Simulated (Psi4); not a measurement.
# ROHF/6-31++G(d,p) (density fitting, Cartesian functions) run of BH2SO (SMILES O[B]S)

What is the energy change on altering one bond length of BH2SO at ROHF/6-31++G** (density fitting, Cartesian functions)? 

The results are computed with Psi4 1.11.

4 further runs of the same task are left out: 1 that didn't finish, 3 set aside as unsound or not needed.

## 1. The structure to begin with

BH2SO has 5 atoms, charge 0, and is taken as a doublet. SMILES: `O[B]S`. Geometry: relaxed at PBE0-D4/def2-TZVP. This is a higher conformer, about 7 kJ/mol above the lowest found by a separate search.

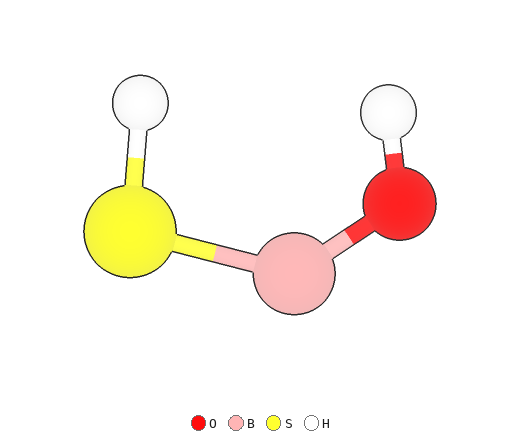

Viewed from a chosen angle; oxygen red, boron pink, sulfur yellow, hydrogen white.

## 2. Energy and forces at ROHF/6-31++G(d,p) (density fitting, Cartesian functions)

Contents of calc.py:

```python
import psi4

psi4.set_memory(1600000000)
psi4.set_num_threads(1)
psi4.core.set_output_file('output.dat', False)

m = psi4.geometry("""
0 2
O
B 1 1.333624
S 2 1.785014 1 132.01099
H 1 0.966011 2 116.72795 3 0.01042
H 3 1.356076 2 99.75164 1 0.00452
""")

psi4.set_options({
    'basis': '6-31++G**',
    'reference': 'rohf',
    'scf_type': 'df',
})

result, w = psi4.gradient("scf", molecule=m, return_wfn=True)
print('gradient / Eh bohr^-1')
print(result.np.round(6))
print(f'energy = {w.energy():.10f} Eh')
```

The run is started by

```console
$ python calc.py
```

output.dat:

```text
gradient() will perform analytic gradient computation.

   => Loading Basis Set <=

    Name: 6-31++G**
    Role: ORBITAL
    Keyword: BASIS

         ---------------------------------------------------------
                                   SCF
                             ROHF Reference
                        1 Threads,   1525 MiB Core
         ---------------------------------------------------------

  ==> Geometry <==

    Molecular point group: c1
    Full point group: C1

    Geometry (in Angstrom), charge = 0, multiplicity = 2:

       Center              X                  Y                   Z               Mass
    ------------   -----------------  -----------------  -----------------  -----------------
         O            0.000000850603     0.749018296192    -1.586785732061    15.994914619570
         B            0.000000850603     0.749018296192    -0.253161732061    11.009305360000
         S            0.000000850603    -0.577276495597     0.941500188932    31.972071174400
         H           -0.000156060104    -0.113776438426    -2.021253767037     1.007825032230
         H            0.000106284201    -1.642410973028     0.102196518233     1.007825032230

  Running in c1 symmetry.

  Rotational constants: A =      2.59451  B =      0.17654  C =      0.16530 [cm^-1]
  Rotational constants: A =  77781.37425  B =   5292.66112  C =   4955.46477 [MHz]
  Nuclear repulsion =   80.849755130157419

  Charge       = 0
  Multiplicity = 2
  Electrons    = 31
  Nalpha       = 16
  Nbeta        = 15

  ==> Algorithm <==

  SCF Algorithm Type is DF.
  DIIS enabled.
  MOM disabled.
  Fractional occupation disabled.
  Guess Type is SAD.
  Energy threshold   = 1.00e-08
  Density threshold  = 1.00e-08
  Integral threshold = 1.00e-12

  ==> Primary Basis <==

  Basis Set: 6-31++G**
    Blend: 6-31++G**
    Number of shells: 34
    Number of basis functions: 73
    Number of Cartesian functions: 73
    Spherical Harmonics?: false
    Max angular momentum: 2

   => Loading Basis Set <=

    Name: (6-31++G** AUX)
    Role: JKFIT
    Keyword: DF_BASIS_SCF

  ==> Integral Setup <==

  DFHelper Memory: AOs need 0.019 GiB; user supplied 1.118 GiB.
  SCF_SUBTYPE=INCORE selected. In-core MEM_DF algorithm will be used.
  Using in-core AOs.

  ==> MemDFJK: Density-Fitted J/K Matrices <==

    J tasked:                   Yes
    K tasked:                   Yes
    wK tasked:                   No
    Memory [MiB]:              1144
    Algorithm:                 Core
    Schwarz Cutoff:           1E-12
    Mask sparsity (%):       0.4128
    Fitting Condition:        1E-10

   => Auxiliary Basis Set <=

  Basis Set: (6-31++G** AUX)
    Blend: AUG-CC-PVDZ-JKFIT
    Number of shells: 120
    Number of basis functions: 422
    Number of Cartesian functions: 422
    Spherical Harmonics?: false
    Max angular momentum: 3

  Minimum eigenvalue in the overlap matrix is 1.6353369901E-03.
  Reciprocal condition number of the overlap matrix is 1.8870667419E-04.
    Using symmetric orthogonalization.

  ==> Pre-Iterations <==

  SCF Guess: Superposition of Atomic Densities via on-the-fly atomic UHF (no occupation information).

   -------------------------
    Irrep   Nso     Nmo
   -------------------------
     A         73      73
   -------------------------
    Total      73      73
   -------------------------

  ==> Iterations <==

                           Total Energy        Delta E     RMS |[F,P]|

   @DF-ROHF iter SAD:  -497.49009634498850   -4.97490e+02   0.00000e+00
   @DF-ROHF iter   1:  -498.13795569686238   -6.47859e-01   4.52522e-03 DIIS
   @DF-ROHF iter   2:  -498.21402371264060   -7.60680e-02   2.79558e-03 DIIS
   @DF-ROHF iter   3:  -498.24364861079141   -2.96249e-02   4.21263e-04 DIIS
   @DF-ROHF iter   4:  -498.24526932920048   -1.62072e-03   1.18498e-04 DIIS
   @DF-ROHF iter   5:  -498.24542652026355   -1.57191e-04   2.77344e-05 DIIS
   @DF-ROHF iter   6:  -498.24543819998291   -1.16797e-05   1.19628e-05 DIIS
   @DF-ROHF iter   7:  -498.24544039579280   -2.19581e-06   5.60411e-06 DIIS
   @DF-ROHF iter   8:  -498.24544098485569   -5.89063e-07   1.53874e-06 DIIS
   @DF-ROHF iter   9:  -498.24544102220136   -3.73457e-08   5.29382e-07 DIIS
   @DF-ROHF iter  10:  -498.24544102647974   -4.27838e-09   1.58319e-07 DIIS
   @DF-ROHF iter  11:  -498.24544102686104   -3.81306e-10   5.92736e-08 DIIS
   @DF-ROHF iter  12:  -498.24544102691550   -5.44560e-11   1.65567e-08 DIIS
   @DF-ROHF iter  13:  -498.24544102691937   -3.86535e-12   4.98623e-09 DIIS
  Energy and wave function converged.

  ==> Post-Iterations <==

    Orbital Energies [Eh]
    ---------------------

    Doubly Occupied:

       1A    -91.959145     2A    -20.619107     3A     -8.971676
       4A     -7.672395     5A     -6.654533     6A     -6.652863
       7A     -6.651576     8A     -1.403275     9A     -0.996336
      10A     -0.784042    11A     -0.639398    12A     -0.598565
      13A     -0.573943    14A     -0.479783    15A     -0.401908

    Singly Occupied:

      16A     -0.107705

    Virtual:

      17A      0.038522    18A      0.065833    19A      0.080457
      20A      0.084237    21A      0.099570    22A      0.105833
      23A      0.126490    24A      0.132670    25A      0.165606
      26A      0.180571    27A      0.192701    28A      0.238727
      29A      0.262696    30A      0.296522    31A      0.303953
      32A      0.313164    33A      0.363532    34A      0.415387
      35A      0.493414    36A      0.666660    37A      0.691054
      38A      0.691113    39A      0.728878    40A      0.739355
      41A      0.781022    42A      0.869254    43A      0.985375
      44A      0.990832    45A      0.994427    46A      1.049603
      47A      1.129314    48A      1.209356    49A      1.296245
      50A      1.382868    51A      1.419266    52A      1.431226
      53A      1.507395    54A      1.539137    55A      1.583077
      56A      1.601985    57A      1.739875    58A      1.925517
      59A      2.019052    60A      2.171608    61A      2.283565
      62A      2.365633    63A      2.428625    64A      2.552184
      65A      2.732644    66A      2.948332    67A      3.046440
      68A      3.089303    69A      3.288452    70A      3.773261
      71A      3.921729    72A      4.422943    73A      4.516603

    Final Occupation by Irrep:
              A
    DOCC [    15 ]
    SOCC [     1 ]
    NA   [    16 ]
    NB   [    15 ]

  @DF-ROHF Final Energy:  -498.24544102691937

   => Energetics <=

    Nuclear Repulsion Energy =             80.8497551301574191
    One-Electron Energy =                -847.7154585770000494
    Two-Electron Energy =                 268.6202624199233355
    Total Energy =                       -498.2454410269193090

Computation Completed

Properties will be evaluated at   0.000000,   0.000000,   0.000000 [a0]

Properties computed using the SCF density matrix

 Multipole Moments:

 ------------------------------------------------------------------------------------
     Multipole            Electronic (a.u.)      Nuclear  (a.u.)        Total (a.u.)
 ------------------------------------------------------------------------------------

 L = 1.  Multiply by 2.5417464519 to convert [e a0] to [Debye]
 Dipole X            :         -0.0000399           -0.0000474           -0.0000873
 Dipole Y            :          1.4966247           -2.3723121           -0.8756873
 Dipole Z            :          0.9274479           -1.5404079           -0.6129599
 Magnitude           :                                                    1.0689005

 ------------------------------------------------------------------------------------

	total time  =          0 seconds =       0.00 minutes

         ------------------------------------------------------------
                                   SCF GRAD
         ------------------------------------------------------------

  ==> Geometry <==

    Molecular point group: c1
    Full point group: C1

    Geometry (in Angstrom), charge = 0, multiplicity = 2:

       Center              X                  Y                   Z               Mass
    ------------   -----------------  -----------------  -----------------  -----------------
         O            0.000000850603     0.749018296192    -1.586785732061    15.994914619570
         B            0.000000850603     0.749018296192    -0.253161732061    11.009305360000
         S            0.000000850603    -0.577276495597     0.941500188932    31.972071174400
         H           -0.000156060104    -0.113776438426    -2.021253767037     1.007825032230
         H            0.000106284201    -1.642410973028     0.102196518233     1.007825032230

  Nuclear repulsion =   80.849755130157419

  ==> Basis Set <==

  Basis Set: 6-31++G**
    Blend: 6-31++G**
    Number of shells: 34
    Number of basis functions: 73
    Number of Cartesian functions: 73
    Spherical Harmonics?: false
    Max angular momentum: 2

  ==> DFJKGrad: Density-Fitted SCF Gradients <==

    Gradient:                    1
    J tasked:                  Yes
    K tasked:                  Yes
    wK tasked:                  No
    Integrals threads:           1
    Memory [MiB]:             1144
    Schwarz Cutoff:          1E-12
    Fitting Condition:       1E-10

   => Auxiliary Basis Set <=

  Basis Set: (6-31++G** AUX)
    Blend: AUG-CC-PVDZ-JKFIT
    Number of shells: 120
    Number of basis functions: 422
    Number of Cartesian functions: 422
    Spherical Harmonics?: false
    Max angular momentum: 3

  -Total Gradient:
     Atom            X                  Y                   Z
    ------   -----------------  -----------------  -----------------
       1        0.000006764402     0.025157422252     0.007945249560
       2       -0.000001672775    -0.016676265585     0.004763393903
       3       -0.000001035540     0.018779211130     0.002934363778
       4       -0.000005697226    -0.019964109481    -0.007802894083
       5        0.000001641139    -0.007296258314    -0.007840113163

	total time  =          0 seconds =       0.00 minutes
```

On the terminal:

```text
gradient / Eh bohr^-1
[[ 7.0000e-06  2.5157e-02  7.9450e-03]
 [-2.0000e-06 -1.6676e-02  4.7630e-03]
 [-1.0000e-06  1.8779e-02  2.9340e-03]
 [-6.0000e-06 -1.9964e-02 -7.8030e-03]
 [ 2.0000e-06 -7.2960e-03 -7.8400e-03]]
energy = -498.2454410269 Eh
```

Run time: 1.8 s. Hardware: 1 thread of Intel Xeon Platinum 8375C at 2.90GHz (Ice Lake), shared host; peak memory 0.19 GiB.

(Continued in part 2 of 2.)
